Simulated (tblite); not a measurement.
**Molecular dynamics, with input and output: C5H6OS (part 1 of 2)**

- system: C5H6OS (2-methoxythiophene), SMILES COc1cccs1
- method: GFN2-xTB Langevin dynamics, gas phase (tblite 0.8.0)

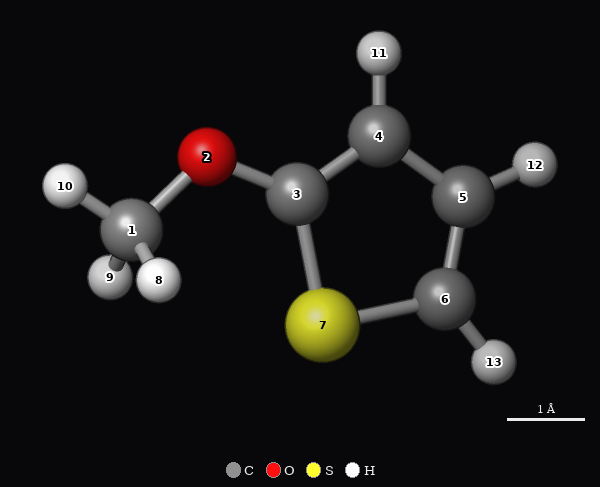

*The starting structure (ball-and-stick view, seen at a tilt; atoms are numbered from 1 in the order of the input).*

The input:
```
{"job": {"dt": 1.5, "steps": 8000, "equilibration": 400, "friction": 0.005, "h_mass": 4.0, "temperature": 600, "xc": "GFN2-xTB", "basis": "xTB", "kind": "md"}, "charge": 0, "multiplicity": 1}
C     -2.396343    -0.403213     0.089429
O     -1.477988     0.409399    -0.601154
C     -0.175029     0.225473    -0.321467
C      0.857501     0.912690    -0.884289
C      2.114776     0.497800    -0.388821
C      2.028067    -0.488402     0.533846
S      0.391828    -0.949380     0.832513
H     -2.328344    -0.243706     1.170869
H     -2.220515    -1.463271    -0.122120
H     -3.384017    -0.115122    -0.264676
H      0.715137     1.681416    -1.619789
H      3.046551     0.923984    -0.714605
H      2.810822    -0.985721     1.069432
```

The first line tells a small driver script what to run in tblite; the rest is the geometry in Å.

Run on 1 CPU thread, shared host.

Run as:
```bash
OMP_NUM_THREADS=1 python <driver script> task.json out
```

What the program printed:
```
t/fs     T/K   E - E0/eV
     0.0    346.3     0.0000
   525.0    586.1     0.6531
  1050.0    646.2     0.7615
  1575.0    715.5     1.0894
  2100.0    855.4     0.6043
  2625.0    613.4     0.7087
  3150.0    471.3     1.4178
  3675.0    485.6     1.4758
  4200.0    640.3     0.8591
  4725.0    661.7     0.8590
  5250.0    530.7     1.3902
  5775.0    542.6     0.8785
  6300.0    456.7     1.2002
  6825.0    617.6     0.5663
  7350.0    698.5     1.0090
  7875.0    511.2     0.6633
  8400.0    446.7     0.6424
  8925.0    675.5     0.8636
  9450.0    449.4     0.8663
  9975.0    600.8     0.7199
 10500.0    494.2     0.6816
 11025.0    811.3     0.7868
 11550.0    259.2     1.2512
 12075.0    702.3     0.7517
 12600.0    555.0     0.9559
```

Trajectory as extended XYZ (Å, eV, eV/Å), 25 frames, from step=0 to step=8400:
```
13
Properties=species:S:1:pos:R:3:forces:R:3 step=0 time_fs=0.0 energy=-572.80769 temperature=346.3
C    -2.3963   -0.4032    0.0894   -0.0010  -0.0010   0.0000
O    -1.4780    0.4094   -0.6012    0.0020   0.0000   0.0000
C    -0.1750    0.2255   -0.3215    0.0000   0.0000   0.0020
C     0.8575    0.9127   -0.8843    0.0010   0.0030   0.0000
C     2.1148    0.4978   -0.3888    0.0000  -0.0020  -0.0020
C     2.0281   -0.4884    0.5338   -0.0010   0.0010   0.0010
S     0.3918   -0.9494    0.8325   -0.0020   0.0000   0.0020
H    -2.3283   -0.2437    1.1709    0.0000   0.0010  -0.0010
H    -2.2205   -1.4633   -0.1221   -0.0020  -0.0030   0.0000
H    -3.3840   -0.1151   -0.2647    0.0020   0.0000   0.0000
H     0.7151    1.6814   -1.6198    0.0010  -0.0010  -0.0010
H     3.0466    0.9240   -0.7146    0.0000   0.0030   0.0000
H     2.8108   -0.9857    1.0694   -0.0010  -0.0020  -0.0020
13
Properties=species:S:1:pos:R:3:forces:R:3 step=350 time_fs=525.0 energy=-572.15455 temperature=586.1
C    -1.7236   -0.2428   -1.5743   -2.0090   2.1920  -2.3500
O    -1.1733    0.7820   -0.8482    2.7500   1.0160   1.1360
C     0.2317    0.8208   -0.8054   -0.8020  -0.9060   0.4210
C     1.0760    1.6237   -1.4812    1.1770   0.4420  -0.0350
C     2.4658    1.4553   -1.1196   -1.0340  -1.5420   0.2130
C     2.6853    0.3709   -0.3288    0.1670   0.0010   0.8420
S     1.1810   -0.3463    0.2403    0.0240   1.0360  -1.0020
H    -1.4141   -1.1901   -1.2947    0.2590  -1.8230   0.6890
H    -1.5012   -0.0639   -2.6615    0.1060  -0.4460   0.4000
H    -2.8259   -0.0027   -1.5112    0.8550  -0.9090   0.2390
H     0.8391    2.3301   -2.2683   -0.3500  -0.0810   0.4230
H     3.3011    1.9670   -1.5032    0.3550   0.7140  -0.5370
H     3.6825    0.0321    0.0668   -1.4980   0.3070  -0.4410
13
Properties=species:S:1:pos:R:3:forces:R:3 step=700 time_fs=1050.0 energy=-572.04622 temperature=646.2
C    -2.1675    0.4932   -0.5798    0.5460  -0.4140   1.9690
O    -1.0992    1.1681   -1.1541    1.3530   0.8730  -1.5270
C     0.0162    1.6457   -0.5818   -0.1990  -0.1740   1.8120
C     0.6544    2.8613   -0.6385   -0.1680  -0.5000  -0.4370
C     1.9263    2.8722    0.0785   -1.7480   1.9950  -1.5590
C     2.0839    1.7519    0.7399    0.8230  -2.2310   1.6350
S     0.7457    0.5945    0.6787    1.0910   1.1080  -0.9230
H    -2.4547   -0.2862   -1.2601   -0.3190  -0.2040  -0.3140
H    -2.8696    1.2794   -0.4538   -1.4890   0.2720   0.1430
H    -2.0186    0.0234    0.4518    0.3810   0.5210  -1.1320
H     0.2566    3.6682   -1.2601    0.4170  -0.4030   0.2810
H     2.5547    3.7794    0.1059   -0.3250  -0.9540  -0.1190
H     2.9789    1.4318    1.2606   -0.3640   0.1130   0.1700
13
Properties=species:S:1:pos:R:3:forces:R:3 step=1050 time_fs=1575.0 energy=-571.71828 temperature=715.5
C    -1.9224    0.0071    0.1933   -0.3660  -2.1700   1.2220
O    -1.5579    1.2915    0.5322    0.3020   2.1480  -0.4930
C    -0.2270    1.6150    0.6710    0.2570   0.8480  -1.3570
C     0.6363    2.3166   -0.1755   -0.4360  -0.2370  -0.6880
C     1.8520    2.7691    0.4563   -2.5250  -1.8850  -0.9270
C     1.9095    2.3008    1.6955   -0.3000  -0.5920   0.9950
S     0.5478    1.4256    2.1999   -0.8030  -0.2830   0.7980
H    -1.2151   -0.3950   -0.5422   -0.7580  -0.0600  -0.5090
H    -3.0587   -0.1848    0.0432    1.9800   1.0260  -0.4290
H    -1.7272   -0.5805    1.1103   -0.0060  -0.5100   0.0110
H     0.5542    2.4326   -1.2922   -0.4750   0.0050   1.4980
H     2.6541    3.0108   -0.1253    1.6690   1.2440  -1.0170
H     2.6564    2.2508    2.4084    1.4620   0.4650   0.8930
13
Properties=species:S:1:pos:R:3:forces:R:3 step=1400 time_fs=2100.0 energy=-572.20342 temperature=855.4
C    -1.8881    1.7398    1.0120    0.1730   0.3630  -1.1370
O    -1.5150    0.4508    0.5240    1.5740   1.4570   1.0810
C    -0.1394    0.3258    0.6255   -1.6310   0.6110  -0.1490
C     0.4623   -0.7015    0.0430    0.5820  -2.2150  -1.5930
C     1.8902   -0.6633    0.1072   -2.0470   1.4760   0.6660
C     2.2627    0.4614    0.7750    1.7160  -0.6830  -0.8220
S     0.9963    1.4624    1.2619   -0.4820   0.6620   0.6660
H    -2.9715    1.7359    0.8949    0.0500   0.3040   0.4200
H    -1.4508    2.5644    0.3129   -0.5550  -1.1460   1.1550
H    -1.5170    1.8832    2.0530   -0.4920   0.0400  -0.6750
H    -0.2194   -1.3683   -0.5117    0.9560  -0.0280   0.4140
H     2.6102   -1.2254   -0.3761    0.6820  -1.3130  -0.6160
H     3.3228    0.7047    0.7802   -0.5260   0.4700   0.5890
13
Properties=species:S:1:pos:R:3:forces:R:3 step=1750 time_fs=2625.0 energy=-572.09900 temperature=613.4
C    -1.1275    1.9925    1.7198    2.2060   0.1030   0.7720
O    -0.9380    0.7731    1.0510   -0.8740  -0.3900  -0.3480
C     0.2239    0.0864    1.0741   -0.2900   2.3970  -0.2400
C     0.1991   -1.2301    1.0198   -0.1060  -2.1570   0.0960
C     1.4741   -1.7682    0.6579    0.0220   0.4490   0.6040
C     2.5145   -0.9005    0.4999   -2.0540   0.6330   0.4930
S     1.8267    0.7313    0.7805    0.7780  -0.2130  -0.3830
H    -1.2939    1.7947    2.8039   -0.0250   0.3510  -0.5780
H    -1.8673    2.6422    1.2929   -0.6300  -0.3730  -0.3010
H    -0.1565    2.4992    1.5586   -0.2130   0.4610   0.6250
H    -0.7688   -1.7058    1.2933    1.2410  -0.1470  -0.5920
H     1.5885   -2.8033    0.6693    0.3310  -1.4240  -0.2930
H     3.5450   -1.0949    0.2517   -0.3860   0.3090   0.1430
13
Properties=species:S:1:pos:R:3:forces:R:3 step=2100 time_fs=3150.0 energy=-571.38988 temperature=471.3
C     0.1101    2.7988    2.6723    0.4170   0.2400  -0.1910
O    -0.6480    1.6622    2.3726   -0.6130  -0.6710  -0.3440
C     0.0205    0.7091    1.6301    0.9410   3.3560   1.2560
C    -0.2421   -0.5583    1.2923   -5.1670   0.3240   4.2760
C     0.7477   -1.1383    0.6512    4.2560  -0.5470  -4.8450
C     1.7589   -0.2993    0.1572   -2.2710   1.0960   3.3190
S     1.5843    1.2511    1.0815    0.5540  -1.8560  -1.8440
H     0.8950    2.5354    3.3297    1.2580  -0.6160   0.8940
H    -0.3323    3.6348    3.1668   -1.5960   0.0250   0.3190
H     0.5876    3.2554    1.8195    0.0200   0.0330  -0.8640
H    -1.1431   -1.0233    1.8576    1.4590   0.4530  -1.5190
H     0.6658   -1.9595   -0.0019   -0.3120  -1.5970   0.1470
H     2.5795   -0.4887   -0.4414    1.0540  -0.2410  -0.6040
13
Properties=species:S:1:pos:R:3:forces:R:3 step=2450 time_fs=3675.0 energy=-571.33186 temperature=485.6
C     0.2841    1.8364    3.3822    1.2800  -3.8160   0.2790
O    -0.3288    1.0142    2.4001   -0.4710  -1.6600  -1.6490
C     0.4597    0.1726    1.5468   -1.1180   5.0070   0.5510
C     0.5533   -1.1430    1.4975    1.1820   0.7030   0.0070
C     1.4661   -1.5880    0.5473   -0.3770  -2.4270  -1.2390
C     1.8818   -0.5883   -0.2686   -1.1240   0.1970   1.3180
S     1.2878    0.9873    0.1740   -0.3150  -1.2270   0.9750
H     1.1866    1.1280    3.6383   -1.3040   1.5300   1.0680
H    -0.4648    2.1230    4.1379    0.6090  -0.6040  -0.2560
H     0.7107    2.6451    2.9261    0.9270   2.4710  -1.0840
H     0.2860   -1.6024    2.3521   -1.2010  -2.1020   2.1610
H     1.5390   -2.7425    0.4325    0.4370   2.2770  -0.1550
H     2.2533   -0.6247   -1.2131    1.4760  -0.3490  -1.9770
13
Properties=species:S:1:pos:R:3:forces:R:3 step=2800 time_fs=4200.0 energy=-571.94861 temperature=640.3
C    -1.5772    0.4599    2.9066    0.0980   0.4930   0.0760
O    -0.6499   -0.4243    2.3907    0.7500  -0.1400  -1.2750
C    -0.6303   -0.4164    1.0555    0.6720  -0.1190  -1.2020
C    -0.0194   -1.3799    0.2972   -1.1240   1.2110   0.5340
C    -0.2117   -1.1565   -1.1010    1.6600  -2.3830   3.1960
C    -0.7084   -0.0080   -1.3701   -2.8090   3.8930  -1.8300
S    -1.3136    0.9129    0.0673    1.1450  -1.6700  -0.9030
H    -2.5362    0.2486    2.4173   -0.1530   0.5290   0.2520
H    -1.2373    1.5399    2.7601   -0.5900  -1.1810   0.4300
H    -1.5418    0.0508    3.8917   -0.7020   0.8930   1.3170
H     0.4593   -2.1670    0.8075    0.3280  -0.7870  -0.0090
H     0.0615   -1.9258   -1.7178    0.6860  -1.2210  -1.7490
H    -0.9739    0.2459   -2.4176    0.0390   0.4820   1.1630
13
Properties=species:S:1:pos:R:3:forces:R:3 step=3150 time_fs=4725.0 energy=-571.94865 temperature=661.7
C    -0.9467    0.2255    3.1031   -0.2330  -0.5990  -1.0690
O    -0.1777   -0.8434    2.5203   -0.6340   0.9150   0.1540
C    -0.2216   -0.9897    1.1823   -0.1800   1.1440   1.3470
C     0.2221   -2.1277    0.6623    0.2080  -2.1650  -1.3050
C     0.3449   -1.9854   -0.7867    2.3830  -1.4230  -0.0500
C     0.1876   -0.7269   -1.2285   -1.1900   0.4900   1.4680
S    -0.5409    0.3314    0.0329    0.9880  -1.4950  -0.1140
H    -1.8921   -0.2785    3.4724    0.8540   1.1080  -0.1800
H    -1.1138    1.0046    2.2997   -0.2480  -0.7100   0.9440
H    -0.3072    0.6632    3.8634   -0.3330  -0.0970   0.3300
H     0.4036   -3.0568    1.3298   -0.2340   1.7250  -1.5720
H     0.9497   -2.7623   -1.4032   -1.4400   1.2630   0.9950
H     0.3074   -0.1983   -2.1270    0.0580  -0.1560  -0.9500
13
Properties=species:S:1:pos:R:3:forces:R:3 step=3500 time_fs=5250.0 energy=-571.41751 temperature=530.7
C    -1.2191    1.3452    2.2488   -2.2980  -2.3240  -0.8540
O    -0.2600    0.2507    2.2374   -0.6700   1.4260   1.6670
C    -0.1194   -0.6667    1.3248   -1.2540   2.3370  -3.1390
C     0.5209   -1.8153    1.2952    0.3920  -1.7320  -0.5970
C     0.6919   -2.4667    0.0641   -1.1090   3.2480  -2.7160
C     0.3119   -1.6478   -1.0058   -0.8190  -0.0350   1.3700
S    -0.4333   -0.2380   -0.3986   -0.3770   1.2460   0.4540
H    -1.9932    1.1620    3.0376    0.6160  -0.2920  -0.2600
H    -1.8639    1.5026    1.3217    1.2730  -0.5080   0.5960
H    -0.7579    2.2301    2.5095    1.3590   1.6010   0.2690
H     0.5022   -2.3718    2.1376    0.8660  -1.5760   2.6810
H     1.2624   -3.2229   -0.2984    1.2970  -2.5160   0.3380
H     0.0816   -1.6696   -2.0605    0.7250  -0.8740   0.1900
13
Properties=species:S:1:pos:R:3:forces:R:3 step=3850 time_fs=5775.0 energy=-571.92923 temperature=542.6
C    -2.5294    0.2587    3.3689   -0.2120  -1.3780   1.9610
O    -1.6183   -0.8875    3.3214   -0.8980   2.0720   0.7990
C    -0.7686   -0.8135    2.3162    0.2570  -0.1170  -2.3820
C    -0.2878   -1.9090    1.6799    1.6280   0.7700  -1.9210
C     0.3947   -1.6014    0.3816    0.2000  -0.8930   2.2660
C     0.5075   -0.2888    0.0775   -1.1150  -0.3270   0.3060
S    -0.4370    0.6452    1.2219   -0.1230  -0.7850   0.9160
H    -3.4112    0.0104    2.8194   -0.8430  -0.5010  -0.2510
H    -2.1181    1.0720    2.8481    0.7830   1.2690  -0.0730
H    -2.8351    0.4962    4.4490    0.7450  -0.3860  -1.4500
H    -0.1965   -2.8992    2.0970   -0.3730   0.1640  -0.0620
H     0.9252   -2.4701   -0.0019   -0.1670   0.6170  -0.5660
H     0.8034    0.2622   -0.8120    0.1190  -0.5060   0.4570
13
Properties=species:S:1:pos:R:3:forces:R:3 step=4200 time_fs=6300.0 energy=-571.60749 temperature=456.7
C    -2.2848    1.1053    3.9138    5.2130   0.3690  -2.3100
O    -1.6858   -0.1427    3.2862   -0.0550   0.6760  -0.0270
C    -0.3657   -0.2503    2.8494   -2.7220   1.9330  -0.4880
C     0.6255   -0.9239    3.4278    1.2600  -0.0690  -1.2320
C     1.8735   -0.8668    2.6426   -0.6160   0.0180   2.5780
C     1.7722    0.0197    1.6746   -1.3800   1.8270  -2.2780
S     0.0910    0.5932    1.3327    1.2070  -0.9790   1.5050
H    -2.4202    1.9904    3.2270    0.6960  -0.9510   0.0740
H    -1.5160    1.3448    4.6693   -0.7870   0.2810   0.0570
H    -3.2092    0.9081    4.2282   -3.1000  -1.4150   1.5100
H     0.4158   -1.3401    4.3688    0.3700  -0.8140   0.7380
H     2.8298   -1.2135    3.0345   -0.4930  -0.1310  -0.2410
H     2.4309    0.5610    1.0143    0.4070  -0.7430   0.1140
```

Timing: the tblite run behind this (13 atoms in its input) took 61 s (wall time) on one thread of Intel Xeon 6975P-C, with a peak memory of 0.39 GiB. The machine was shared with other jobs.
